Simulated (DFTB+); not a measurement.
# Polarizability calculation of C4H10

- system: C4H10
- method: DFTB2, R-SCC (DFTB+ 25.1)

The geometry comes from this level: PBE0-D4/def2-TZVP.

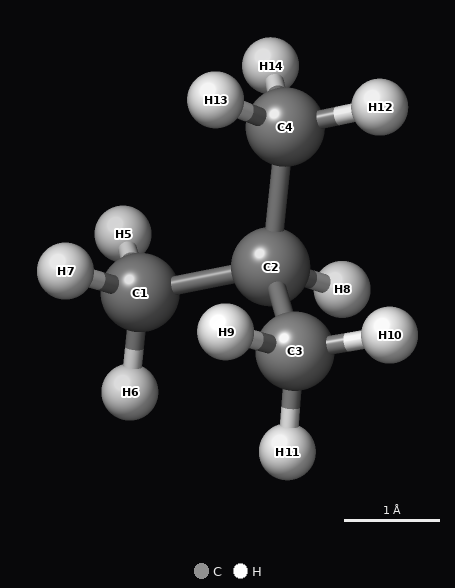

**Figure 1.** The structure as given in the input (ball-and-stick view, seen at a tilt; atoms are numbered from 1 in the order of the input). Bond lengths as drawn: C–C 1.52 Å and C–H 1.09 to 1.10 Å.

### Input (dftb_in.hsd)
```
Geometry = xyzFormat {
  <<< "input.xyz"
}
Hamiltonian = DFTB {
  SCC = Yes
  SlaterKosterFiles = Type2FileNames {
    Prefix = "slakos/"
    Separator = ""
    Suffix = ".spl"
    LowerCaseTypeName = Yes
  }
  MaxAngularMomentum = {
    C = "p"
    H = "s"
  }
  SCCTolerance = 1e-09
  Filling = Fermi {
    Temperature [Kelvin] = 300
  }
}
Analysis = {
  Polarisability = {
    Static = Yes
  }
}
Options = {
  WriteResultsTag = Yes
}
InputVersion = 25.1
```

### File input.xyz
```
14

C     -0.528370     1.080000    -0.808920
C     -0.330970    -0.011520     0.232700
C      0.860230     0.298630     1.127250
C     -0.175300    -1.373170    -0.428410
H     -1.399880     0.879150    -1.437500
H     -0.669220     2.057790    -0.340860
H      0.345540     1.148760    -1.465090
H     -1.228540    -0.042820     0.863800
H      1.782960     0.340450     0.539160
H      0.991830    -0.466790     1.896530
H      0.742690     1.262900     1.628620
H     -0.061790    -2.167040     0.314470
H      0.711290    -1.390300    -1.070820
H     -1.040470    -1.616040    -1.050900
```

Hardware: 1 thread of Intel Xeon @ 2.50GHz (Skylake/Cascade Lake), 12 GiB of memory available, shared host.

Launch command:
```bash
dftb+ > dftb.out
```

### Output
```
|  DFTB+ development version (commit: a23bfb2)

Reading input file 'dftb_in.hsd'
Parser version: 14

--------------------------------------------------------------------------------
Reading SK-files:
./slakos/cc.spl
./slakos/ch.spl
./slakos/hh.spl
Done.

Processed input in HSD format written to 'dftb_pin.hsd'

Starting initialization...
--------------------------------------------------------------------------------
OpenMP threads:              1
Chosen random seed:          248951538
Current stacksize:           unlimited
Mode:                        Static calculation
Self consistent charges:     Yes
SCC-tolerance:                 0.100000E-08
Max. scc iterations:                    100
Shell resolved Hubbard:      No
Spin polarisation:           No
Nr. of up electrons:            13.000000
Nr. of down electrons:          13.000000
Periodic boundaries:         No
Electronic solver:           Relatively robust
Mixer:                       Broyden mixer
Mixing parameter:                  0.200000
Nr. of chrg. vec. in memory:            100
Max. SCC-cycles:                        100
Electronic temperature:              0.950045E-03 H      0.258520E-01 eV
Initial charges:             Set automatically (system chrg:   0.000E+00)
Included shells:             C:  s, p
                             H:  s
Extra options:
                             Mulliken analysis

--------------------------------------------------------------------------------

***  Geometry step: 0

 iSCC Total electronic   Diff electronic      SCC error
    1   -0.10768501E+02    0.00000000E+00    0.26084908E+00
    2   -0.10770021E+02   -0.10768501E+02    0.18769370E+00
    3   -0.10771309E+02   -0.15206214E-02    0.40394875E-01
    4   -0.10771337E+02   -0.12873051E-02    0.16010593E-02
    5   -0.10771337E+02   -0.28041490E-04    0.73682555E-03
    6   -0.10771337E+02   -0.29366419E-07    0.41935533E-04
    7   -0.10771337E+02   -0.28863729E-07    0.28875109E-05
    8   -0.10771337E+02   -0.32041214E-09    0.10875704E-08
    9   -0.10771337E+02   -0.13820056E-11    0.77309970E-09

Total Energy:                      -10.6545472048 H         -289.9250 eV
Extrapolated to 0K:                -10.6545472048 H         -289.9250 eV
Total Mermin free energy:          -10.6545472048 H         -289.9250 eV
Force related energy:              -10.6545472048 H         -289.9250 eV

 Perturbation calculation with respect to applied electric field

 Non-metallic system
 Polarisabilty for field along x
 Static response calculation
 SCC Iter  Error
 1         0.368077009221E+01
 2         0.225035644662E+01
 3         0.152034884117E+01
 4         0.167328282866E+00
 5         0.390444367435E-01
 6         0.175196790628E-01
 7         0.829702195024E-03
 8         0.453033768172E-03
 9         0.267215594643E-04
 10        0.357310922478E-05
 Polarisabilty for field along y
 Static response calculation
 SCC Iter  Error
 1         0.385858605536E+01
 2         0.197419602066E+01
 3         0.132023116561E+01
 4         0.136145321457E+00
 5         0.157445601337E-01
 6         0.243817052028E-02
 7         0.299768715716E-03
 8         0.217960730586E-03
 9         0.107695430719E-04
 10        0.541628295214E-06
 Polarisabilty for field along z
 Static response calculation
 SCC Iter  Error
 1         0.303686266062E+01
 2         0.187934801042E+01
 3         0.125818796811E+01
 4         0.117206113711E+00
 5         0.246628320120E-01
 6         0.158262486893E-01
 7         0.708883639719E-03
 8         0.353543061348E-03
 9         0.442518642176E-04
 10        0.395917815160E-05

 Electric field polarisability (a.u.)

 Static polarisability:
  0.296713658468E+02 -0.864209383753E-01  0.174410803896E+01
 -0.864221117720E-01  0.321488058337E+02  0.609257838984E-01
  0.174410670967E+01  0.609249113282E-01  0.309253813211E+02

--------------------------------------------------------------------------------
--------------------------------------------------------------------------------
--------------------------------------------------------------------------------
Missing                                +       0.01 (100.0%)       0.01 (100.0%)
Total                                  =       0.01 (100.0%)       0.01 (100.0%)
--------------------------------------------------------------------------------
```

### File detailed.out
```
Fermi distribution function

Calculation with static geometry

********************************************************************************
 iSCC Total electronic   Diff electronic      SCC error
    9   -0.10771337E+02   -0.13820056E-11    0.77309970E-09
********************************************************************************

 Total charge:    -0.00000000

 Atomic gross charges (e)
 Atom           Charge
    1      -0.18776454
    2       0.01924645
    3      -0.18776369
    4      -0.18776548
    5       0.05559593
    6       0.05559706
    7       0.05681808
    8       0.04002124
    9       0.05681591
   10       0.05559798
   11       0.05559301
   12       0.05559532
   13       0.05681723
   14       0.05559551

Nr. of electrons (up):     26.00000000
Atom populations (up)
 Atom       Population
    1       4.18776454
    2       3.98075355
    3       4.18776369
    4       4.18776548
    5       0.94440407
    6       0.94440294
    7       0.94318192
    8       0.95997876
    9       0.94318409
   10       0.94440202
   11       0.94440699
   12       0.94440468
   13       0.94318277
   14       0.94440449

l-shell populations (up)
 Atom Sh.   l       Population
    1   1   0       1.25707088
    1   2   1       2.93069366
    2   1   0       1.18671303
    2   2   1       2.79404052
    3   1   0       1.25707398
    3   2   1       2.93068971
    4   1   0       1.25707549
    4   2   1       2.93068999
    5   1   0       0.94440407
    6   1   0       0.94440294
    7   1   0       0.94318192
    8   1   0       0.95997876
    9   1   0       0.94318409
   10   1   0       0.94440202
   11   1   0       0.94440699
   12   1   0       0.94440468
   13   1   0       0.94318277
   14   1   0       0.94440449

Orbital populations (up)
 Atom Sh.   l   m       Population  Label
    1   1   0   0       1.25707088  s
    1   2   1  -1       0.97257864  p_y
    1   2   1   0       0.97564171  p_z
    1   2   1   1       0.98247331  p_x
    2   1   0   0       1.18671303  s
    2   2   1  -1       0.91866766  p_y
    2   2   1   0       0.93124173  p_z
    2   2   1   1       0.94413113  p_x
    3   1   0   0       1.25707398  s
    3   2   1  -1       0.98002837  p_y
    3   2   1   0       0.97533479  p_z
    3   2   1   1       0.97532655  p_x
    4   1   0   0       1.25707549  s
    4   2   1  -1       0.96790200  p_y
    4   2   1   0       0.97963024  p_z
    4   2   1   1       0.98315775  p_x
    5   1   0   0       0.94440407  s
    6   1   0   0       0.94440294  s
    7   1   0   0       0.94318192  s
    8   1   0   0       0.95997876  s
    9   1   0   0       0.94318409  s
   10   1   0   0       0.94440202  s
   11   1   0   0       0.94440699  s
   12   1   0   0       0.94440468  s
   13   1   0   0       0.94318277  s
   14   1   0   0       0.94440449  s

Fermi level:                        -0.0076713116 H           -0.2087 eV
Band energy:                       -10.3148062788 H         -280.6802 eV
TS:                                  0.0000000000 H            0.0000 eV
Band free energy (E-TS):           -10.3148062788 H         -280.6802 eV
Extrapolated E(0K):                -10.3148062788 H         -280.6802 eV
Input / Output electrons (q):     26.0000000000     26.0000000000

Energy H0:                         -10.7748152422 H         -293.1976 eV
Energy SCC:                          0.0034783412 H            0.0947 eV
Total Electronic energy:           -10.7713369011 H         -293.1030 eV
Repulsive energy:                    0.1167896963 H            3.1780 eV
Total energy:                      -10.6545472048 H         -289.9250 eV
Extrapolated to 0:                 -10.6545472048 H         -289.9250 eV
Total Mermin free energy:          -10.6545472048 H         -289.9250 eV
Force related energy:              -10.6545472048 H         -289.9250 eV

Non-constrained calculation

SCC converged

Dipole moment:   -0.00655574   -0.00022780    0.00460833 au
Dipole moment:   -0.01666302   -0.00057901    0.01171322 Debye

Atomic charge derivatives (a.u.), d q / d E_x:
   1  -0.311816315613E-01
   2  -0.190493843780E+00
   3   0.394344576548E+00
   4   0.770158222145E-01
   5   0.229347736251E+01
   6   0.488526521878E+00
   7  -0.196548971514E+01
   8   0.240266184459E+01
   9  -0.252907405736E+01
  10  -0.668762016604E+00
  11  -0.533167277091E-01
  12  -0.262996805490E+00
  13  -0.210942706194E+01
  14   0.215471573185E+01

Atomic charge derivatives (a.u.), d q / d E_y:
   1   0.335490320388E+00
   2  -0.677715852866E-02
   3   0.961446795281E-01
   4  -0.416197915100E+00
   5   0.118040115635E+00
   6  -0.279362049766E+01
   7  -0.513528777115E+00
   8   0.837700750062E-01
   9  -0.197703470294E+00
  10   0.178516491350E+01
  11  -0.248776256589E+01
  12   0.243843717842E+01
  13   0.481220883476E+00
  14   0.107732221864E+01

Atomic charge derivatives (a.u.), d q / d E_z:
   1  -0.339828732242E+00
   2   0.134001914212E+00
   3   0.253499682488E+00
   4  -0.223125991917E+00
   5   0.186563450900E+01
   6  -0.843456395129E+00
   7   0.186153949591E+01
   8  -0.168935984685E+01
   9   0.107573815595E+01
  10  -0.226274731626E+01
  11  -0.160092811953E+01
  12  -0.165504601051E+01
  13   0.170619116762E+01
  14   0.171788748726E+01

 Electric field polarisability (a.u.)

 Static polarisability:
  0.296713658468E+02 -0.864209383753E-01  0.174410803896E+01
 -0.864221117720E-01  0.321488058337E+02  0.609257838984E-01
  0.174410670967E+01  0.609249113282E-01  0.309253813211E+02
```

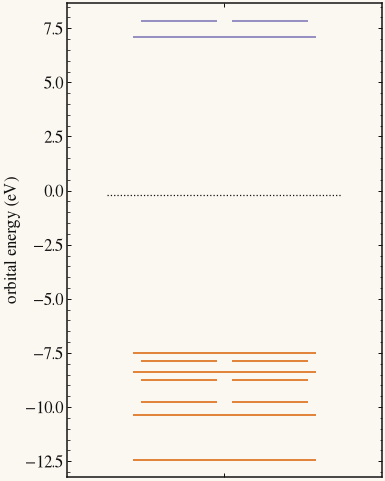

**Figure 2.** Orbital energies near the frontier; the dotted line parts filled from empty levels, and levels within 0.02 eV of each other stand side by side. Highest filled −7.49 eV, lowest empty 7.07 eV, 14.56 eV apart.

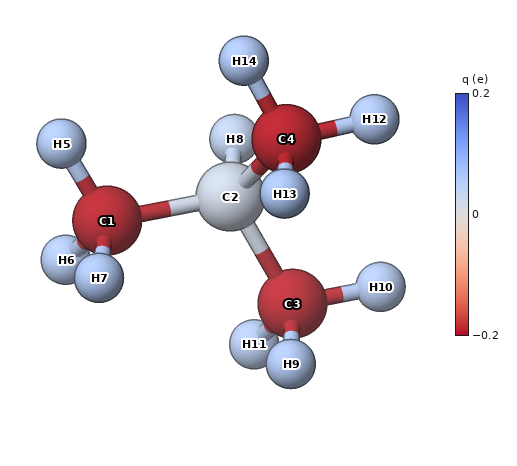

**Figure 3.** Mulliken charges, as the colour of each atom (ball-and-stick view, seen at a tilt; atoms are numbered from 1 in the order of the input). By element: C −0.19 to +0.02 and H +0.04 to +0.06 e.

### Summary

- outcome: converged
- total energy: −10.654547 hartree
- basis functions: 26
- HOMO: −7.49 eV
- LUMO: 7.07 eV
- dipole moment: 0.02 D
- peak memory: 0.072 GiB

The DFTB+ run behind this (14 atoms in its input) took 0.06 s (wall time) on one thread of Intel Xeon Platinum 8259CL (Skylake/Cascade Lake). The machine was shared, so the time is rough.
